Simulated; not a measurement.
# AlH2I (SMILES [H][Al]([H])[I]): levels of theory compared

We compute a comparison of 3 runs (BLYP/STO-3G, UPBE0/STO-3G, UMP2/STO-3G) of AlH2I. 

The calculation is run with an electronic-structure code.

53 further runs of the same task are left out: 5 that didn't finish, 48 set aside as unsound or not needed.

## Step 1: The molecule

AlH2I: 4 atoms, total charge 0, spin state singlet. As SMILES, `[H][Al]([H])[I]`. The I4–Al1 distance was set to 3.134 Å, away from the relaxed value.

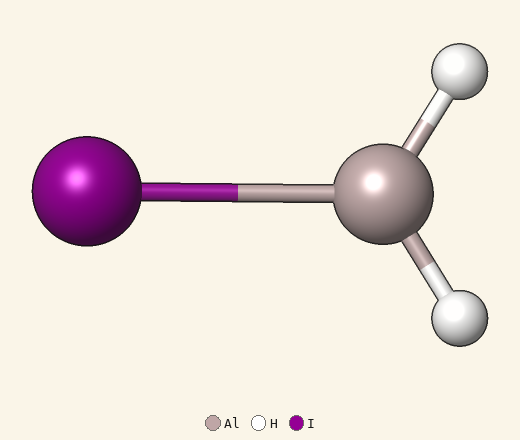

Viewed from a chosen angle; aluminium light grey, hydrogen white, iodine purple.

## Step 2: A single-point energy at BLYP/STO-3G (run 1)

in.yaml

```yaml
crystal:
  periodic: [false, false, false]
  atoms:
    - symbol: Al
      position_ang: [0.435135, 0.727472, -0.001042]
    - symbol: H
      position_ang: [1.970875, 0.754722, 0.008278]
    - symbol: H
      position_ang: [-0.267445, 2.093162, -0.024532]
    - symbol: I
      position_ang: [-1.173450, -1.961840, 0.010420]
basis:
  gaussian: {orbitals: STO-3G}
magnetization: {spin_polarized: false}
hamiltonian: {xc: {name: BLYP}}
accuracy: high
```

Command:

```bash
$ dft run in.yaml --threads 1 --pin off --max-ram 2610MiB --events-out events.jsonl --progress --plain --runs-dir runs
```

The log of the run:

```text
Warning: RAYON_NUM_THREADS=1 ignored (pool sized by the plan → 1); use --threads N
Functional definition: BLYP
  name "BLYP"
  parameter beta = 0.0042
  parameter a = 0.04918
  parameter b = 0.132
  parameter c = 0.2533
  parameter d = 0.349
  exchange = b88_x(beta = beta)
  correlation = lyp_c(a = a, b = b, c = c, d = d)
509 factors; integrals over basis functions are off by at most 1.8e-8 eV
mean field evaluation 1: about -193016.2377 eV, gradient 2.7e1 eV
mean field evaluation 2: about -192952.0008 eV, gradient 8.1e1 eV
mean field evaluation 4: about -193019.9782 eV, gradient 2.8e0 eV
mean field evaluation 8: about -193019.9967 eV, gradient 2.2e-1 eV
mean field evaluation 16: about -193019.9971 eV, gradient 2.6e-6 eV
mean field -193019.99706459 eV, -7093.3540584704 hartree, gradient 5.9e-9 eV, S^2 0.000000; 0 other end points of the search recorded, 0 dependent functions left out
reference -193019.99710562 eV, -7093.3540599784 hartree; 34, 34 occupied and 4, 4 virtual orbitals, 509 factors
Total energy: -193019.99710562 eV, -7093.3540599784 hartree
```

Wall time 1.8 s (1 thread of Arm Neoverse V1, shared host); peak memory 0.1 GiB.

## Step 3: The energy at UPBE0/STO-3G (run 2)

job.yaml

```yaml
crystal:
  periodic: [false, false, false]
  atoms:
    - {symbol: Al, position_ang: [0.435135, 0.727472, -0.001042]}
    - {symbol: H, position_ang: [1.970875, 0.754722, 0.008278]}
    - {symbol: H, position_ang: [-0.267445, 2.093162, -0.024532]}
    - {symbol: I, position_ang: [-1.173450, -1.961840, 0.010420]}
basis:
  gaussian: {orbitals: STO-3G}
accuracy: high
magnetization: {spin_polarized: true}
hamiltonian: {xc: pbe0}
```

Command:

```bash
$ dft run job.yaml --threads 1 --pin off --max-ram 2610MiB --events-out events.jsonl --progress --plain --runs-dir runs
```

The log of the run:

```text
Warning: RAYON_NUM_THREADS=1 ignored (pool sized by the plan → 1); use --threads N
Functional definition: PBE0
  name "PBE0"
  parameter a = 0.25
  parameter kappa = 0.804
  parameter beta = 0.06672455060314922
  exchange = (1 - a)*pbe_x(kappa = kappa, mu = beta*pi^2/3) + a*exact_x
  correlation = pbe_c(beta = beta)
509 factors; integrals over basis functions are off by at most 1.8e-8 eV
mean field evaluation 1: about -193011.0006 eV, gradient 1.5e1 eV
mean field evaluation 2: about -193006.6302 eV, gradient 2.6e1 eV
mean field evaluation 4: about -193013.6250 eV, gradient 8.1e-1 eV
mean field evaluation 8: about -193013.6106 eV, gradient 1.4e-3 eV
mean field evaluation 16: about -193013.6106 eV, gradient 5.7e-8 eV
mean field -193013.61061687 eV, -7093.1193608458 hartree, gradient 5.7e-8 eV, S^2 0.000000; 0 other end points of the search recorded, 0 dependent functions left out
reference -193013.61061834 eV, -7093.1193608999 hartree; 34, 34 occupied and 4, 4 virtual orbitals, 509 factors
Total energy: -193013.61061834 eV, -7093.1193608999 hartree
```

It took 3.6 s on 1 thread of Arm Neoverse V1, shared host; peak memory 0.17 GiB.

## Step 4: A single-point energy at UMP2/STO-3G (run 3)

run.yaml

```yaml
crystal:
  periodic: [false, false, false]
  atoms:
    - symbol: Al
      position_ang: [0.435135, 0.727472, -0.001042]
    - symbol: H
      position_ang: [1.970875, 0.754722, 0.008278]
    - symbol: H
      position_ang: [-0.267445, 2.093162, -0.024532]
    - symbol: I
      position_ang: [-1.173450, -1.961840, 0.010420]
basis:
  gaussian:
    orbitals: STO-3G
magnetization:
  spin_polarized: true
correlation:
  method: mp2
  frozen_orbitals: {Al: 5, H: 0, I: 18}
accuracy: high
```

Command:

```bash
$ dft run run.yaml --threads 1 --pin off --max-ram 2610MiB --events-out events.jsonl --progress --plain --runs-dir runs
```

The log of the run:

```text
Warning: RAYON_NUM_THREADS=1 ignored (pool sized by the plan → 1); use --threads N
Functional definition: HF
  name "HF"
  exchange = exact_x
  correlation = 0
509 factors; integrals over basis functions are off by at most 1.8e-8 eV
mean field evaluation 1: about -192949.7211 eV, gradient 1.1e1 eV
mean field evaluation 2: about -192949.7322 eV, gradient 1.1e1 eV
mean field evaluation 4: about -192951.6088 eV, gradient 6.2e-1 eV
mean field evaluation 8: about -192951.6123 eV, gradient 1.5e-5 eV
mean field evaluation 16: about -192950.0591 eV, gradient 6.5e0 eV
mean field -192951.61229936 eV, -7090.8409647011 hartree, gradient 9.0e-8 eV, S^2 0.000000; 2 other end points of the search recorded, 0 dependent functions left out
23 core orbitals not correlated: weight in the atoms' cores, before any rotation towards them, 0.999 or more for the frozen orbitals, at most 0.000 for the correlated occupied ones
reference -192951.61229936 eV, -7090.8409647011 hartree; 11, 11 occupied and 4, 4 virtual orbitals, 509 factors
second order -1.00781228 eV of doubles, -0.00000000 eV of singles
Total energy: -192952.62011163 eV, -7090.8780011192 hartree
```

Wall time 0.69 s (1 thread of Arm Neoverse V1, shared host); peak memory 0.1 GiB.

## Step 5: All runs side by side

| run | level | frozen core orbitals | energy (Eh) | wall time |
| --- | --- | --- | --- | --- |
| 1 | BLYP/STO-3G | – | -7093.354060 | 1.8 s |
| 2 | UPBE0/STO-3G | – | -7093.119361 | 3.6 s |
| 3 | UMP2/STO-3G | 23 | -7090.878001 | 0.69 s |

## Step 6: Results

| quantity | value |
| --- | --- |
| run 3: total energy | -7090.87800 Eh |
| run 3: correlation energy (23 core orbitals frozen) | -37.0 mEh |

**Reading.** Totals of different functionals can't be ranked against each other. In runs 1, 2, 3 the basis is minimal, so the values are rough. In runs 1, 2, 3 relativity is left out where basis or elements ask for it. All runs together took 6.1 s, the longest 3.6 s.
